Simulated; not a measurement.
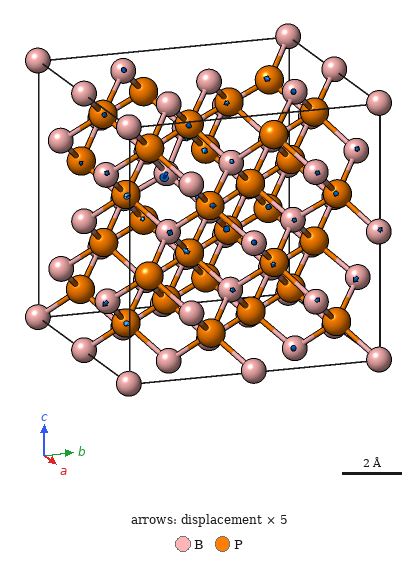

This is a relaxation of a defect cell of composition B33P31 (cell charge +3). The starting structure is drawn; blue arrows show the displacements, 5 times their true length.

The picture is a ball-and-stick view of the cell of the calculation (origin shifted), seen slightly off an axis.

Method: DFT, PBEsol, PAW, plane waves. Set-up: plane-wave cutoff 420 eV; k-point mesh 1 × 1 × 1; mesh shifted by (0.25, 0.25, 0.25); collinear spin; atoms relaxed in a fixed cell; force threshold 0.03 eV/Å; at most 80 steps.

> Which element moves most?

Boron: up to 0.17 Å, against 0.06 Å for phosphorus.

> What happened in the run?

The atom that moves furthest is a B atom (0.17 Å roughly along [−1 −1 2]). By element the largest moves are B 0.17 Å, P 0.06 Å. The cell doesn't change. Near-neighbour distances that change, for instance: B–B 1.922 → 1.703 Å, B–B 1.970 → 1.833 Å, B–B 1.972 → 2.087 Å, B–P 1.896 → 1.987 Å. Among the angles between lasting bonds that change: B–B–P 108.6° → 117.8°, B–B–P 109.7° → 117.9°, B–B–B 109.1° → 116.7°. The energy falls by 1.238 eV per cell of the calculation in 12 geometry steps. Largest force component: 1.8 eV/Å at the start, 0.019 eV/Å at the end. Cost: 120 s on 7 threads of Arm Neoverse-V2, peak memory 1.9 GiB.

Limits of the set-up: the cell is charged, on a uniform background, and energies carry no finite-size correction.
